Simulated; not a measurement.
## Nudged elastic band of GaNH3Cl

System: GaNH3Cl.
Method: RKS PBE-D4/def2-TZVP.

It belongs to a series of runs on one base structure; here: band between the two ends.

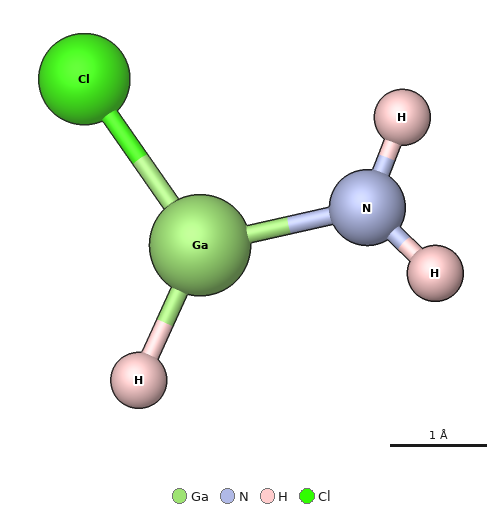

**Figure 1.** The input geometry (ball-and-stick view, seen at an oblique angle). Sticks mark near contacts. Bond lengths as drawn: Cl–Ga 2.16 Å, Ga–H 1.55 Å, Ga–N 1.81 Å and H–N 1.01 Å.

Input file
```yaml
crystal:
  periodic: [false, false, false]
  atoms:
    - { symbol: Ga, position_ang: [0.657483, 0.04116, 0.024871] }
    - { symbol: "N", position_ang: [0.950076, -0.030194, 1.813467] }
    - { symbol: H, position_ang: [0.199397, -0.116034, 2.489615] }
    - { symbol: H, position_ang: [1.867728, 0.011213, 2.24172] }
    - { symbol: H, position_ang: [1.745408, 0.173737, -1.075831] }
    - { symbol: Cl, position_ang: [-1.436891, -0.079883, -0.506142] }
basis:
  gaussian: { orbitals: def2-TZVP }
hamiltonian:
  xc: pbe
  dispersion: d4
neb:
  order_check: false
  images: 7
  f_tol: 0.05
  max_iterations: 60
  final_atoms:
    - { symbol: Ga, position_ang: [0.25144621, -1.09262078, -0.67683653] }
    - { symbol: "N", position_ang: [1.29462605, 0.14506388, 1.16549363] }
    - { symbol: H, position_ang: [0.44340705, 0.60432473, 1.50638159] }
    - { symbol: H, position_ang: [1.68620183, -0.41614887, 1.92601482] }
    - { symbol: H, position_ang: [1.98102159, 0.86259473, 0.91959352] }
    - { symbol: Cl, position_ang: [-1.67350173, -0.10321469, 0.14705296] }
  initial_path:
    images:
      - { positions_ang: [[0.657483, 0.04116, 0.024871], [0.950076, -0.030194, 1.813467], [0.199397, -0.116034, 2.489615], [1.867728, 0.011213, 2.24172], [1.745408, 0.173737, -1.075831], [-1.436891, -0.079883, -0.506142]] }
      - { positions_ang: [[0.4933942, 0.03294582, 0.01843879], [1.05934087, -0.02470564, 1.76420996], [0.276624, -0.15688255, 2.40307521], [1.96690503, 0.0723782, 2.21863927], [1.74889092, 0.13021782, -0.75620804], [-1.56195401, -0.05395464, -0.66045519]] }
      - { positions_ang: [[0.32930539, 0.02473164, 0.01200658], [1.16860573, -0.01921727, 1.71495291], [0.353851, -0.1977311, 2.31653543], [2.06608205, 0.13354339, 2.19555854], [1.75237385, 0.08669863, -0.43658508], [-1.68701702, -0.02802629, -0.81476838]] }
      - { positions_ang: [[0.16521659, 0.01651746, 0.00557437], [1.2778706, -0.01372891, 1.66569587], [0.431078, -0.23857965, 2.22999564], [2.16525908, 0.19470859, 2.17247781], [1.75585677, 0.04317945, -0.11696212], [-1.81208004, -0.00209793, -0.96908157]] }
      - { positions_ang: [[0.00112778, 0.00830328, -0.00085784], [1.38713547, -0.00824055, 1.61643882], [0.508305, -0.27942821, 2.14345586], [2.2644361, 0.25587379, 2.14939708], [1.75933969, -0.00033974, 0.20266084], [-1.93714305, 0.02383042, -1.12339476]] }
      - { positions_ang: [[0.06370739, -0.26692773, -0.16985251], [1.36400811, 0.03008556, 1.50370252], [0.49208051, -0.05848997, 1.98418729], [2.11987754, 0.08786812, 2.09355152], [1.81476017, 0.21539388, 0.38189401], [-1.87123272, -0.00793085, -0.80578283]] }
      - { positions_ang: [[0.12628699, -0.54215875, -0.33884718], [1.34088076, 0.06841167, 1.39096622], [0.47585603, 0.16244826, 1.82491873], [1.97531897, -0.08013754, 2.03770595], [1.87018064, 0.43112749, 0.56112718], [-1.80532239, -0.03969213, -0.4881709]] }
      - { positions_ang: [[0.1888666, -0.81738977, -0.50784185], [1.3177534, 0.10673778, 1.27822993], [0.45963154, 0.38338649, 1.66565016], [1.8307604, -0.2481432, 1.98186039], [1.92560112, 0.64686111, 0.74036035], [-1.73941206, -0.07145341, -0.17055897]] }
      - { positions_ang: [[0.25144621, -1.09262078, -0.67683653], [1.29462605, 0.14506388, 1.16549363], [0.44340705, 0.60432473, 1.50638159], [1.68620183, -0.41614887, 1.92601482], [1.98102159, 0.86259473, 0.91959352], [-1.67350173, -0.10321469, 0.14705296]] }
```

Launched with:
```bash
dft run input.yaml --threads 4 --pin off --max-ram 5120MiB --backend cpu --events-out ev --progress --plain --runs-dir out
```

The program's output
```
Engine: dft, x86_64-unknown-linux-gnu
Functional definition: PBE
  parameter kappa = 0.804
  parameter beta = 0.06672455060314922
  exchange = pbe_x(kappa = kappa, mu = beta*pi^2/3)
  correlation = pbe_c(beta = beta)
911 factors; their error is unknown
mean field evaluation 1: about -66415.9587 eV, gradient 8.3e1 eV
mean field evaluation 2: about -66353.1855 eV, gradient 1.6e2 eV
mean field evaluation 4: about -66427.2146 eV, gradient 1.7e1 eV
mean field evaluation 8: about -66427.6925 eV, gradient 1.1e-1 eV
mean field evaluation 16: about -66427.6747 eV, gradient 3.1e-3 eV
mean field -66427.67465736 eV, -2441.1720173631 hartree, gradient 4.3e-5 eV, S^2 0.000000; 0 other end points of the search recorded, 0 dependent functions left out
the calculation of the forces begins
reference -66427.67469387 eV, -2441.1720187045 hartree; 29, 29 occupied and 105, 105 virtual orbitals, 911 factors
911 factors; their error is unknown
mean field evaluation 32: about -66427.9497 eV, gradient 2.1e-2 eV
mean field -66427.94967670 eV, -2441.1821241371 hartree, gradient 9.1e-6 eV, S^2 0.000000; 0 other end points of the search recorded, 0 dependent functions left out
[... from here on the field's lines of each further geometry are left out, up to the last ...]
NEB iter   1: max|band force component| = 4.909e0 eV/Å  barrier→ = 4.0734 eV  barrier← = 4.3594 eV  Δτ_max = 0.2000 Å  (270 SCF iters)
NEB iter   2: max|band force component| = 2.508e0 eV/Å  barrier→ = 3.0730 eV  barrier← = 3.3590 eV  Δτ_max = 0.2000 Å  (232 SCF iters)
NEB iter   3: max|band force component| = 5.367e0 eV/Å  barrier→ = 2.6551 eV  barrier← = 2.9410 eV  Δτ_max = 0.1017 Å  (231 SCF iters)
NEB iter   4: max|band force component| = 1.752e0 eV/Å  barrier→ = 2.4774 eV  barrier← = 2.7633 eV  Δτ_max = 0.2000 Å  (205 SCF iters)
NEB iter   5: max|band force component| = 4.132e0 eV/Å  barrier→ = 2.2274 eV  barrier← = 2.5134 eV  Δτ_max = 0.1001 Å  (221 SCF iters)
NEB iter   6: max|band force component| = 1.964e0 eV/Å  barrier→ = 1.9623 eV  barrier← = 2.2483 eV  Δτ_max = 0.2000 Å  (215 SCF iters)
NEB iter   7: max|band force component| = 2.733e0 eV/Å  barrier→ = 1.7187 eV  barrier← = 2.0047 eV  Δτ_max = 0.1012 Å  (233 SCF iters)
NEB iter   8: max|band force component| = 1.593e0 eV/Å  barrier→ = 1.8490 eV  barrier← = 2.1349 eV  Δτ_max = 0.1018 Å  (208 SCF iters)
NEB iter   9: max|band force component| = 1.357e0 eV/Å  barrier→ = 1.9634 eV  barrier← = 2.2493 eV  Δτ_max = 0.0993 Å  (203 SCF iters)
NEB iter  10: max|band force component| = 8.629e-1 eV/Å  barrier→ = 2.0533 eV  barrier← = 2.3393 eV  Δτ_max = 0.1010 Å  (209 SCF iters)
NEB iter  11: max|band force component| = 5.950e-1 eV/Å  barrier→ = 2.1245 eV  barrier← = 2.4104 eV  Δτ_max = 0.0988 Å  (207 SCF iters)
NEB iter  12: max|band force component| = 4.784e-1 eV/Å  barrier→ = 2.1527 eV  barrier← = 2.4387 eV  CI = image 2  Δτ_max = 0.1007 Å  (212 SCF iters)
NEB iter  13: max|band force component| = 4.170e-1 eV/Å  barrier→ = 2.1532 eV  barrier← = 2.4392 eV  CI = image 2  Δτ_max = 0.1007 Å  (211 SCF iters)
NEB iter  14: max|band force component| = 2.242e-1 eV/Å  barrier→ = 2.1492 eV  barrier← = 2.4352 eV  CI = image 2  Δτ_max = 0.1011 Å  (210 SCF iters)
NEB iter  15: max|band force component| = 1.714e-1 eV/Å  barrier→ = 2.1451 eV  barrier← = 2.4310 eV  CI = image 2  Δτ_max = 0.1003 Å  (209 SCF iters)
NEB iter  16: max|band force component| = 1.672e-1 eV/Å  barrier→ = 2.1438 eV  barrier← = 2.4298 eV  CI = image 2  Δτ_max = 0.1002 Å  (208 SCF iters)
NEB iter  17: max|band force component| = 1.353e-1 eV/Å  barrier→ = 2.1433 eV  barrier← = 2.4293 eV  CI = image 2  Δτ_max = 0.1002 Å  (212 SCF iters)
NEB iter  18: max|band force component| = 1.249e-1 eV/Å  barrier→ = 2.1432 eV  barrier← = 2.4291 eV  CI = image 2  Δτ_max = 0.1003 Å  (212 SCF iters)
NEB iter  19: max|band force component| = 1.132e-1 eV/Å  barrier→ = 2.1431 eV  barrier← = 2.4291 eV  CI = image 2  Δτ_max = 0.1003 Å  (214 SCF iters)
NEB iter  20: max|band force component| = 7.878e-2 eV/Å  barrier→ = 2.1431 eV  barrier← = 2.4291 eV  CI = image 2  Δτ_max = 0.2000 Å  (206 SCF iters)
NEB iter  21: max|band force component| = 1.897e-1 eV/Å  barrier→ = 2.1431 eV  barrier← = 2.4291 eV  CI = image 2  Δτ_max = 0.1014 Å  (197 SCF iters)
NEB iter  22: max|band force component| = 1.712e-1 eV/Å  barrier→ = 2.1431 eV  barrier← = 2.4291 eV  CI = image 2  Δτ_max = 0.0994 Å  (189 SCF iters)
the calculation of the forces begins
reference -66427.68909185 eV, -2441.1725478206 hartree; 29, 29 occupied and 105, 105 virtual orbitals, 911 factors
911 factors; their error is unknown
mean field -66425.53590695 eV, -2441.0934197351 hartree, gradient 5.7e-5 eV, S^2 0.000000; 1 other end points of the search recorded, 0 dependent functions left out
the calculation of the forces begins
reference -66425.53594146 eV, -2441.0934210034 hartree; 29, 29 occupied and 105, 105 virtual orbitals, 911 factors
NEB iter  23: max|band force component| = 4.229e-2 eV/Å  barrier→ = 2.1431 eV  barrier← = 2.4291 eV  CI = image 2  Δτ_max = 0.0000 Å  (498 SCF iters)
```

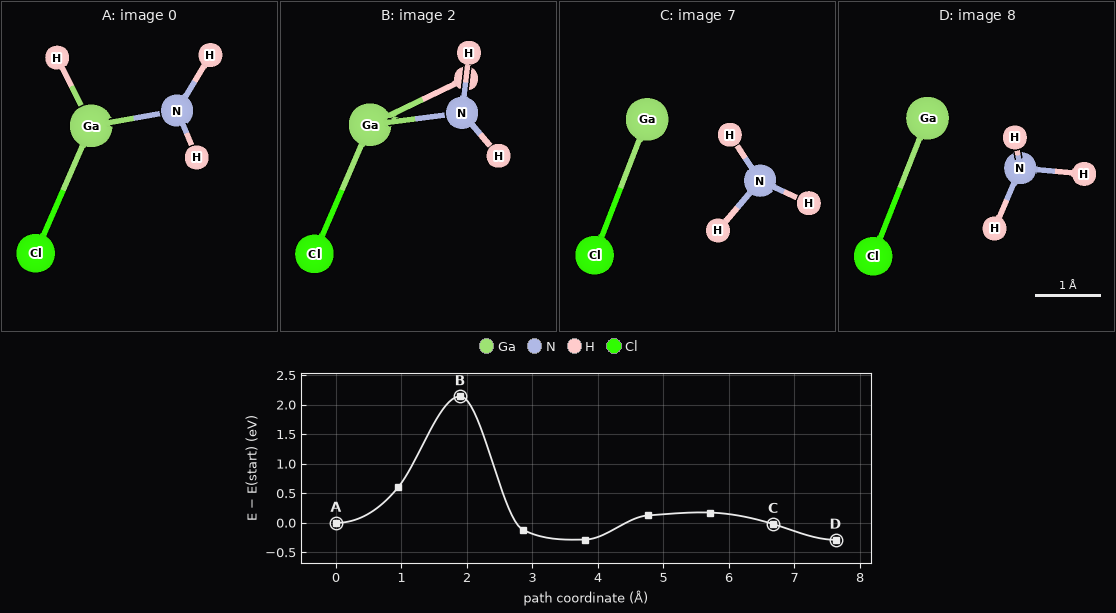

**Figure 2.** Images of the last band (counted from 0; ball-and-stick, seen at a tilt) above the energy along the path; the line is a cubic interpolation that uses the forces. The highest image is number 2, 2.143 eV above the start and 2.429 eV above the end (the climbing image); the end lies 0.286 eV below the start. A further maximum stands at image 6, 0.175 eV from the start, so the path isn't one elementary step. The path is 7.63 Å long. The band converged in 23 iterations.

```
Total energy: -66425.64355737 eV, -2441.0973758152 hartree
Atom 0 at     0.432263     0.450944    -0.316612 Å, force     0.000052     0.000132     0.000060 eV/Å
Atom 1 at     1.024854    -0.040495     1.528180 Å, force    -0.000052    -0.000027     0.000028 eV/Å
Atom 2 at     0.635470    -0.635787     2.273472 Å, force    -0.000099    -0.000039     0.000043 eV/Å
Atom 3 at     1.785306     0.526946     1.915783 Å, force    -0.000020     0.000147     0.000048 eV/Å
Atom 4 at     1.815167    -0.358808     0.139496 Å, force     0.000126    -0.000170    -0.000231 eV/Å
Atom 5 at    -1.709861     0.057199    -0.552620 Å, force    -0.000008    -0.000043     0.000051 eV/Å
Dipole moment:     0.481006     0.046619     0.398502 e Å
this run last wrote the band of iteration 23 to [file]
```

The last band as extended XYZ (Å, eV, eV/Å)
```
6
Properties=species:S:1:pos:R:3:forces:R:3 image=0 energy=-66427.78664
Ga    0.6575    0.0412    0.0249   -0.0002  -0.0016  -0.0020
N     0.9501   -0.0302    1.8135   -0.0007   0.0003   0.0012
H     0.1994   -0.1160    2.4896    0.0003  -0.0009  -0.0009
H     1.8677    0.0112    2.2417    0.0003   0.0011   0.0003
H     1.7454    0.1737   -1.0758    0.0003   0.0002   0.0005
Cl   -1.4369   -0.0799   -0.5061    0.0001   0.0009   0.0009
6
Properties=species:S:1:pos:R:3:forces:R:3 image=1 energy=-66427.18750
Ga    0.4723    0.1685   -0.0350    0.0732  -0.4766   0.4447
N     0.9302   -0.0263    1.7184   -0.1568   0.0342   0.3105
H     0.4550   -0.4835    2.4809   -0.3030   0.2732   0.3469
H     1.8274    0.3691    1.9834    0.0649  -0.2406   0.1051
H     1.8980   -0.1076   -0.5522    0.1356   0.3863  -1.1044
Cl   -1.5996    0.0798   -0.6076    0.1861   0.0234  -0.1028
6
Properties=species:S:1:pos:R:3:forces:R:3 image=2 energy=-66425.64352
Ga    0.4323    0.4509   -0.3166    0.0001   0.0001   0.0001
N     1.0249   -0.0405    1.5282   -0.0001   0.0000   0.0000
H     0.6355   -0.6358    2.2735   -0.0001   0.0000   0.0000
H     1.7853    0.5269    1.9158    0.0000   0.0001   0.0000
H     1.8152   -0.3588    0.1395    0.0001  -0.0002  -0.0002
Cl   -1.7099    0.0572   -0.5526    0.0000   0.0000   0.0001
6
Properties=species:S:1:pos:R:3:forces:R:3 image=3 energy=-66427.90060
Ga    0.3465    0.7627   -0.7213   -0.0924   0.3009  -0.2705
N     1.1759   -0.0451    1.3823    0.1216  -0.0188  -0.1077
H     0.6369   -0.5837    2.0680    0.0294  -0.0538  -0.1940
H     1.7878    0.6042    1.8814    0.0019   0.0203  -0.0113
H     1.7787   -0.6615    0.8239   -0.0147  -0.1693   0.4795
Cl   -1.7425   -0.0766   -0.4466   -0.0459  -0.0793   0.1040
6
Properties=species:S:1:pos:R:3:forces:R:3 image=4 energy=-66428.06891
Ga    0.3334    0.3287   -1.0397    0.0487   0.0113   0.0230
N     1.2898   -0.0321    1.2322   -0.0046  -0.0139  -0.0182
H     0.4308   -0.3795    1.6695   -0.0020   0.0136   0.0146
H     1.5783    0.8131    1.7314   -0.0292   0.0005  -0.0284
H     2.0292   -0.7285    1.3540   -0.0267   0.0003  -0.0206
Cl   -1.6784   -0.0016    0.0402    0.0139  -0.0117   0.0296
6
Properties=species:S:1:pos:R:3:forces:R:3 image=5 energy=-66427.66040
Ga    0.1107   -0.0880   -1.2451    0.0158   0.0421   0.0160
N     1.4899   -0.1524    1.7792   -0.0102   0.0096   0.0138
H     0.4840   -0.2543    1.6263    0.0071  -0.0276   0.0036
H     1.6853    0.8382    1.9265   -0.0162   0.0426  -0.0509
H     1.9920   -0.4527    0.9425    0.0072  -0.0570   0.0112
Cl   -1.7787    0.1092   -0.0417   -0.0038  -0.0097   0.0062
6
Properties=species:S:1:pos:R:3:forces:R:3 image=6 energy=-66427.61205
Ga   -0.1054   -0.6124   -1.3484    0.0004  -0.0219  -0.0092
N     1.5108   -0.1409    1.6865    0.0006  -0.0101   0.0047
H     0.5171    0.0609    1.5433   -0.0058   0.0154  -0.0087
H     1.8545    0.5704    2.3363    0.0112  -0.0173   0.0230
H     1.9891    0.0372    0.7999   -0.0003   0.0273  -0.0122
Cl   -1.7829    0.0848   -0.0298   -0.0061   0.0067   0.0024
6
Properties=species:S:1:pos:R:3:forces:R:3 image=7 energy=-66427.80510
Ga    0.0431   -0.9331   -1.0285    0.0622  -0.1008   0.1104
N     1.4124   -0.0402    1.4062   -0.0456   0.0111  -0.1151
H     0.4714    0.3483    1.5113   -0.0259   0.1178  -0.0042
H     1.8771    0.0660    2.3119    0.0054  -0.2312   0.0069
H     1.9257    0.5649    0.7635   -0.0197   0.1758  -0.0051
Cl   -1.7464   -0.0060    0.0232    0.0235   0.0272   0.0071
6
Properties=species:S:1:pos:R:3:forces:R:3 image=8 energy=-66428.07260
Ga    0.2514   -1.0926   -0.6768   -0.0092   0.0053   0.0053
N     1.2946    0.1451    1.1655    0.0063   0.0055   0.0271
H     0.4434    0.6043    1.5064    0.0134  -0.0027  -0.0136
H     1.6862   -0.4161    1.9260   -0.0007   0.0105  -0.0207
H     1.9810    0.8626    0.9196   -0.0161  -0.0140   0.0073
Cl   -1.6735   -0.1032    0.1471    0.0064  -0.0045  -0.0053
```

Results in brief

```tsv
quantity	value
outcome	converged
highest image above the start	2.143 eV
highest image above the end	2.429 eV
hardware	4 threads of Intel Xeon @ 2.50GHz (Skylake/Cascade Lake), 32 GiB of memory available, shared host
wall time	3.9 min (CPU time 13 min)
peak memory	0.25 GiB
```

Remarks

Whether the highest image is a saddle point, and of what order, was not checked.
